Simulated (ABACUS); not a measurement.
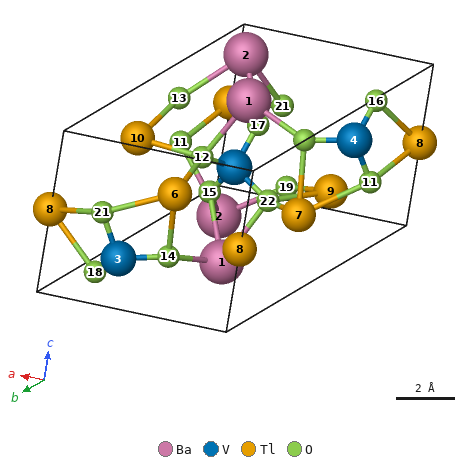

Figure 1. The structure (ball-and-stick view of the cell of the calculation, seen at an oblique angle; atoms are numbered from 1 in the order of the input). An atom can appear more than once, as a periodic image.

## Run report: Ba$_{2}$Tl$_{5}$V$_{3}$O$_{12}$, band-structure run (part 1 of 3)

The run: band-structure run of Ba$_{2}$Tl$_{5}$V$_{3}$O$_{12}$ (22 atoms in the cell). Method and program: Kohn-Sham DFT of a periodic cell, PBE, SG15 ONCV 1.2 PBE, spin-polarised (ABACUS 3.10.1).

The structure was built on a prototype by a generator; it need not be a known phase. It belongs to a series of runs on one base structure; here: bands on the converged density.

The input:
```
INPUT_PARAMETERS
suffix              Ba2Tl5V3O12
calculation         nscf
basis_type          pw
pseudo_dir          ./
symmetry            -1
dft_functional      pbe
ecutwfc             84.0
pseudo_rcut         7
nspin               2
nbands              127
ks_solver           dav
smearing_method     fd
smearing_sigma      0.00367493
scf_thr             1e-08
scf_nmax            100
mixing_type         broyden
mixing_beta         0.4
init_chg            file
pw_diag_thr         1e-07
out_band            1
kpar                8
```

File STRU:
```
ATOMIC_SPECIES
Ba 137.3270 Ba_ONCV_PBE-1.2.upf
V 50.9415 V_ONCV_PBE-1.2.upf
Tl 204.3800 Tl_ONCV_PBE-1.2.upf
O 15.9990 O_ONCV_PBE-1.2.upf

LATTICE_CONSTANT
1.8897261246

LATTICE_VECTORS
6.4899100000 -6.6769200000 -0.0476500000
6.4899100000 6.6769200000 -0.0476500000
-1.9673900000 0.0000000000 5.7522000000

ATOMIC_POSITIONS
Cartesian

Ba
0.0
2
6.4899100000 0.2781604872 -0.0476500000 1 1 1 mag 0
6.4899100000 -3.9078677376 -0.0476500000 1 1 1 mag 0

V
0.0
3
9.8969530144 1.9303643412 1.4039461965 1 1 1 mag 2
1.1154769856 1.9303643412 4.2529538035 1 1 1 mag 2
5.5062150000 -0.9937927728 2.8284500000 1 1 1 mag 2

Tl
0.0
5
7.5377527310 2.3899367448 3.6010983760 1 1 1 mag 0
3.4746772690 2.3899367448 2.0558016240 1 1 1 mag 0
5.5062150000 6.4755440928 2.8284500000 1 1 1 mag 0
2.4015606043 -1.2210083604 1.2384766875 1 1 1 mag 0
8.6108693957 -1.2210083604 4.4184233125 1 1 1 mag 0

O
0.0
12
0.8627175340 1.7316592020 2.5340568525 1 1 1 mag 0
6.4814860711 0.0638981244 3.8372163145 1 1 1 mag 0
7.0413084358 -3.2391741996 4.8044505655 1 1 1 mag 0
8.1926035723 1.8299434644 1.1214818245 1 1 1 mag 0
6.5475764370 -1.8119825496 1.7510570910 1 1 1 mag 0
0.1757444758 0.7388011980 5.0824180465 1 1 1 mag 0
4.4648535630 -1.8119825496 3.9058429090 1 1 1 mag 0
10.8366855242 0.7388011980 0.5744819535 1 1 1 mag 0
3.9711215642 -3.2391741996 0.8524494345 1 1 1 mag 0
2.8198264277 1.8299434644 4.5354181755 1 1 1 mag 0
10.1497124660 1.7316592020 3.1228431475 1 1 1 mag 0
4.5309439289 0.0638981244 1.8196836855 1 1 1 mag 0
```

File KPT:
```
K_POINTS
14
Line
0.00000000 0.00000000 0.00000000 6 // G
-0.48620464 -0.48620464 -0.42686234 6 // Y
-0.25744653 -0.25744653 -0.57510349 6 // F
-0.71496275 -0.71496275 0.72137881 6 // H
0.00000000 0.00000000 0.50000000 6 // Z
-0.50000000 0.50000000 0.50000000 6 // I
-0.74255347 0.25744653 0.57510349 1 // F1
-0.28503725 0.71496275 -0.72137881 6 // H1
-0.51379536 0.48620464 -0.57313766 6 // Y1
-0.50000000 0.50000000 0.00000000 6 // X
0.00000000 0.00000000 0.00000000 6 // G
-0.50000000 0.00000000 -0.50000000 1 // N
-0.50000000 0.00000000 0.00000000 6 // M
0.00000000 0.00000000 0.00000000 1 // G
```

Launch command:
```bash
OMP_NUM_THREADS=1 mpirun -np 8 abacus > log
```

Log:
```
ABACUS v3.10.1

               Atomic-orbital Based Ab-initio Computation at UStc

 ------------------------------------------------------------------------------------

 READING GENERAL INFORMATION
                           global_out_dir = OUT.Ba2Tl5V3O12/
                           global_in_card = INPUT
                               pseudo_dir = ./
                              orbital_dir =
                                    DSIZE = 8
                                    GSIZE = 1

 READING UNITCELL INFORMATION
                                    ntype = 4
                  lattice constant (Bohr) = 1.88973
              lattice constant (Angstrom) = 1

 READING ATOM TYPE 1
                               atom label = Ba
                      L=0, number of zeta = 1
                      L=1, number of zeta = 1
                      L=2, number of zeta = 1
             number of atom for this type = 2
               magnetization of element 1 = 0

 READING ATOM TYPE 2
                               atom label = V
                      L=0, number of zeta = 1
                      L=1, number of zeta = 1
                      L=2, number of zeta = 1
             number of atom for this type = 3
               magnetization of element 2 = 2

 READING ATOM TYPE 3
                               atom label = Tl
                      L=0, number of zeta = 1
                      L=1, number of zeta = 1
                      L=2, number of zeta = 1
             number of atom for this type = 5
               magnetization of element 3 = 0

 READING ATOM TYPE 4
                               atom label = O
                      L=0, number of zeta = 1
                      L=1, number of zeta = 1
                      L=2, number of zeta = 1
             number of atom for this type = 12
               magnetization of element 4 = 0

                        TOTAL ATOM NUMBER = 22
CARTESIAN COORDINATES ( UNIT =       1.889726124600 Bohr ).
    atom                   x                   y                   z     mag                  vx                  vy                  vz
tauc_Ba1            6.4899100000        0.2781604872       -0.0476500000  0.0000        0.0000000000        0.0000000000        0.0000000000
tauc_Ba2            6.4899100000       -3.9078677376       -0.0476500000  0.0000        0.0000000000        0.0000000000        0.0000000000
tauc_V1            9.8969530144        1.9303643412        1.4039461965  2.0000        0.0000000000        0.0000000000        0.0000000000
tauc_V2            1.1154769856        1.9303643412        4.2529538035  2.0000        0.0000000000        0.0000000000        0.0000000000
tauc_V3            5.5062150000       -0.9937927728        2.8284500000  2.0000        0.0000000000        0.0000000000        0.0000000000
tauc_Tl1            7.5377527310        2.3899367448        3.6010983760  0.0000        0.0000000000        0.0000000000        0.0000000000
tauc_Tl2            3.4746772690        2.3899367448        2.0558016240  0.0000        0.0000000000        0.0000000000        0.0000000000
tauc_Tl3            5.5062150000        6.4755440928        2.8284500000  0.0000        0.0000000000        0.0000000000        0.0000000000
tauc_Tl4            2.4015606043       -1.2210083604        1.2384766875  0.0000        0.0000000000        0.0000000000        0.0000000000
tauc_Tl5            8.6108693957       -1.2210083604        4.4184233125  0.0000        0.0000000000        0.0000000000        0.0000000000
tauc_O1            0.8627175340        1.7316592020        2.5340568525  0.0000        0.0000000000        0.0000000000        0.0000000000
tauc_O2            6.4814860711        0.0638981244        3.8372163145  0.0000        0.0000000000        0.0000000000        0.0000000000
tauc_O3            7.0413084358       -3.2391741996        4.8044505655  0.0000        0.0000000000        0.0000000000        0.0000000000
tauc_O4            8.1926035723        1.8299434644        1.1214818245  0.0000        0.0000000000        0.0000000000        0.0000000000
tauc_O5            6.5475764370       -1.8119825496        1.7510570910  0.0000        0.0000000000        0.0000000000        0.0000000000
tauc_O6            0.1757444758        0.7388011980        5.0824180465  0.0000        0.0000000000        0.0000000000        0.0000000000
tauc_O7            4.4648535630       -1.8119825496        3.9058429090  0.0000        0.0000000000        0.0000000000        0.0000000000
tauc_O8           10.8366855242        0.7388011980        0.5744819535  0.0000        0.0000000000        0.0000000000        0.0000000000
tauc_O9            3.9711215642       -3.2391741996        0.8524494345  0.0000        0.0000000000        0.0000000000        0.0000000000
tauc_O10           2.8198264277        1.8299434644        4.5354181755  0.0000        0.0000000000        0.0000000000        0.0000000000
tauc_O11          10.1497124660        1.7316592020        3.1228431475  0.0000        0.0000000000        0.0000000000        0.0000000000
tauc_O12           4.5309439289        0.0638981244        1.8196836855  0.0000        0.0000000000        0.0000000000        0.0000000000

                          Volume (Bohr^3) = 3355.7
                             Volume (A^3) = 497.263

 Lattice vectors: (Cartesian coordinate: in unit of a_0)
             +6.48991            -6.67692            -0.04765
             +6.48991            +6.67692            -0.04765
             -1.96739                  +0             +5.7522
 Reciprocal vectors: (Cartesian coordinate: in unit of 2 pi/a_0)
           +0.0772366          -0.0748848          +0.0264168
           +0.0772366          +0.0748848          +0.0264168
          +0.00127962                  -0           +0.174284
 The esolver type has been set to : ksdft_pw

                PAO radial cut off (Bohr) = 7

 Read in pseudopotential file is Ba_ONCV_PBE-1.2.upf
                     pseudopotential type = NC
          exchange-correlation functional = PBE
                 nonlocal core correction = 0
                        valence electrons = 10
                                     lmax = 3
                           number of zeta = 0
                     number of projectors = 8
                           L of projector = 0
                           L of projector = 0
                           L of projector = 1
                           L of projector = 1
                           L of projector = 2
                           L of projector = 2
                           L of projector = 3
                           L of projector = 3
                PAO radial cut off (Bohr) = 7

 Read in pseudopotential file is V_ONCV_PBE-1.2.upf
                     pseudopotential type = NC
          exchange-correlation functional = PBE
                 nonlocal core correction = 0
                        valence electrons = 13
                                     lmax = 2
                           number of zeta = 0
                     number of projectors = 6
                           L of projector = 0
                           L of projector = 0
                           L of projector = 1
                           L of projector = 1
                           L of projector = 2
                           L of projector = 2
                PAO radial cut off (Bohr) = 7

 Read in pseudopotential file is Tl_ONCV_PBE-1.2.upf
                     pseudopotential type = NC
          exchange-correlation functional = PBE
                 nonlocal core correction = 0
                        valence electrons = 13
                                     lmax = 3
                           number of zeta = 0
                     number of projectors = 8
                           L of projector = 0
                           L of projector = 0
                           L of projector = 1
                           L of projector = 1
                           L of projector = 2
                           L of projector = 2
                           L of projector = 3
                           L of projector = 3
                PAO radial cut off (Bohr) = 7

 Read in pseudopotential file is O_ONCV_PBE-1.2.upf
                     pseudopotential type = NC
          exchange-correlation functional = PBE
                 nonlocal core correction = 0
                        valence electrons = 6
                                     lmax = 1
                           number of zeta = 0
                     number of projectors = 4
                           L of projector = 0
                           L of projector = 0
                           L of projector = 1
                           L of projector = 1
     initial pseudo atomic orbital number = 0
 The readin total magnetization is 6

 SETUP THE ELECTRONS NUMBER
            electron number of element Ba = 10
      total electron number of element Ba = 20
             electron number of element V = 13
       total electron number of element V = 39
            electron number of element Tl = 13
      total electron number of element Tl = 65
             electron number of element O = 6
       total electron number of element O = 72
            AUTOSET number of electrons:  = 196
                           occupied bands = 98
                                   NBANDS = 127
                                   NLOCAL = 198

%%%%%%%%%%%%%%%%%%%%%%%%%%%%%%%%%%%%%%%%%%%%%%%%%%%%%%%%%%%%%%%%%%%%%%%%%%%%%%%%%%%%%%%%%%%%%%%%%%%%%%%%%%
 Warning: the number of valence electrons in pseudopotential > 2 for Ba: [Xe] 6s2
 Warning: the number of valence electrons in pseudopotential > 5 for V: [Ar] 3d3 4s2
 Warning: the number of valence electrons in pseudopotential > 3 for Tl: [Xe] 4f14 5d10 6s2 6p1
 Pseudopotentials with additional electrons can yield (more) accurate outcomes, but may be less efficient.
 If you're confident that your chosen pseudopotential is appropriate, you can safely ignore this warning.
%%%%%%%%%%%%%%%%%%%%%%%%%%%%%%%%%%%%%%%%%%%%%%%%%%%%%%%%%%%%%%%%%%%%%%%%%%%%%%%%%%%%%%%%%%%%%%%%%%%%%%%%%%

 SETUP THE PLANE WAVE BASIS
 energy cutoff for charge/potential (unit:Ry) = 336
            fft grid for charge/potential = [ 108, 108, 72 ]
                        fft grid division = [ 1, 1, 1 ]
        big fft grid for charge/potential = [ 108, 108, 72 ]
                                     nbxx = 839808
                                     nrxx = 839808

 SETUP PLANE WAVES FOR CHARGE/POTENTIAL
                    number of plane waves = 349097
                         number of sticks = 8287

 PARALLEL PW FOR CHARGE/POTENTIAL
     PROC   COLUMNS(POT)             PW
        1           8287         349097
 --------------- sum -------------------
        1           8287         349097
                            number of |g| = 88181
                                  max |g| = 30.393
                                  min |g| = 0

----------- Double Check Mixing Parameters Begin ------------
mixing_type: broyden
mixing_beta: 0.4
mixing_gg0: 1
mixing_gg0_min: 0.1
mixing_beta_mag: 1.6
mixing_gg0_mag: 0
mixing_ndim: 8
----------- Double Check Mixing Parameters End ------------

 SETUP K-POINTS
                                    nspin = 2
                                   nkstot = 69
K-POINTS DIRECT COORDINATES
 KPOINTS    DIRECT_X    DIRECT_Y    DIRECT_Z  WEIGHT
       1  0.00000000  0.00000000  0.00000000  1.0000
       2 -0.08103411 -0.08103411 -0.07114372  1.0000
       3 -0.16206821 -0.16206821 -0.14228745  1.0000
       4 -0.24310232 -0.24310232 -0.21343117  1.0000
       5 -0.32413643 -0.32413643 -0.28457489  1.0000
       6 -0.40517053 -0.40517053 -0.35571862  1.0000
       7 -0.48620464 -0.48620464 -0.42686234  1.0000
       8 -0.44807829 -0.44807829 -0.45156920  1.0000
       9 -0.40995194 -0.40995194 -0.47627606  1.0000
      10 -0.37182559 -0.37182559 -0.50098292  1.0000
      11 -0.33369923 -0.33369923 -0.52568977  1.0000
      12 -0.29557288 -0.29557288 -0.55039663  1.0000
      13 -0.25744653 -0.25744653 -0.57510349  1.0000
      14 -0.33369923 -0.33369923 -0.35902311  1.0000
      15 -0.40995194 -0.40995194 -0.14294272  1.0000
      16 -0.48620464 -0.48620464  0.07313766  1.0000
      17 -0.56245734 -0.56245734  0.28921804  1.0000
      18 -0.63871005 -0.63871005  0.50529843  1.0000
      19 -0.71496275 -0.71496275  0.72137881  1.0000
      20 -0.59580229 -0.59580229  0.68448234  1.0000
      21 -0.47664183 -0.47664183  0.64758587  1.0000
      22 -0.35748137 -0.35748137  0.61068941  1.0000
      23 -0.23832092 -0.23832092  0.57379294  1.0000
      24 -0.11916046 -0.11916046  0.53689647  1.0000
      25  0.00000000  0.00000000  0.50000000  1.0000
      26 -0.08333333  0.08333333  0.50000000  1.0000
      27 -0.16666667  0.16666667  0.50000000  1.0000
      28 -0.25000000  0.25000000  0.50000000  1.0000
      29 -0.33333333  0.33333333  0.50000000  1.0000
      30 -0.41666667  0.41666667  0.50000000  1.0000
[... 39 further k points ...]

           k-point number in this process = 9
       minimum distributed K point number = 8
                             nks(nspin=2) = 18
                          nkstot(nspin=2) = 138

[... K-POINTS CARTESIAN COORDINATES: 18 rows ...]

[... K-POINTS DIRECT COORDINATES: 18 rows ...]

 SETUP PLANE WAVES FOR WAVE FUNCTIONS
     energy cutoff for wavefunc (unit:Ry) = 84
              fft grid for wave functions = [ 108, 108, 72 ]
                    number of plane waves = 49883
                         number of sticks = 2259

 PARALLEL PW FOR WAVE FUNCTIONS
     PROC   COLUMNS(POT)             PW
        1           2259          49883
 --------------- sum -------------------
        1           2259          49883

 SETUP NONLOCAL PSEUDOPOTENTIALS IN PLANE WAVE BASIS
 Ba non-local projectors:
 projector 1 L=0
 projector 2 L=0
 projector 3 L=1
 projector 4 L=1
 projector 5 L=2
 projector 6 L=2
 projector 7 L=3
 projector 8 L=3
 V non-local projectors:
 projector 1 L=0
 projector 2 L=0
 projector 3 L=1
 projector 4 L=1
 projector 5 L=2
 projector 6 L=2
 Tl non-local projectors:
 projector 1 L=0
 projector 2 L=0
 projector 3 L=1
 projector 4 L=1
 projector 5 L=2
 projector 6 L=2
 projector 7 L=3
 projector 8 L=3
 O non-local projectors:
 projector 1 L=0
 projector 2 L=0
 projector 3 L=1
 projector 4 L=1
      TOTAL NUMBER OF NONLOCAL PROJECTORS = 374

 Init Non-Local PseudoPotential table :
 Init Non-Local-Pseudopotential done.

                                     npwx = 43652

 -------------------------------------------
 NONSELF-CONSISTENT
 -------------------------------------------
```

Timing: the ABACUS run behind this (22 atoms in its input, one SCF iteration) took 38 min of wall time on 8 MPI ranks of Intel Xeon 6975P-C (Granite Rapids). The host was shared with other jobs, which can slow a run.
